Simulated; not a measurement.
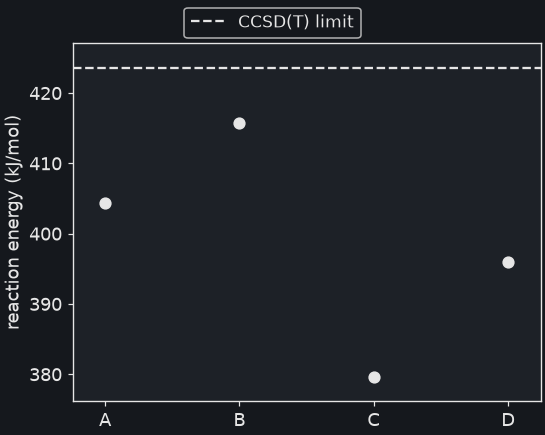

Electronic reaction energy of C₄H₁₁B (BC(C)(C)C) → BH₂ ([BH2]) [doublet] + C₄H₉ (C[C](C)C) [doublet] (SMILES in brackets) at several levels (functionals in def2-TZVPP unless a basis is named), isolated molecules at PBE0-D4 triple-zeta geometries, minima by their frequencies, no zero-point or thermal terms. The line is frozen-core CCSD(T) at the basis limit (MP2 extrapolated from triple and quadruple zeta, plus CCSD(T) less MP2 in a smaller set). No dispersion term is added to BHLYP. The distance of CCSD(T)/def2-TZVPP to the limit includes basis error. The limit lies 7.8 kJ/mol from CCSD(T)/def2-TZVPP, so the line itself is uncertain by a part of that.

> The letters stand for BHLYP, CCSD(T)/def2-TZVPP, PBE-D4 and revPBE-D4. Which is which?

A: PBE-D4 (404.4 kJ/mol); B: CCSD(T)/def2-TZVPP (415.7 kJ/mol); C: BHLYP (379.6 kJ/mol); D: revPBE-D4 (395.9 kJ/mol).
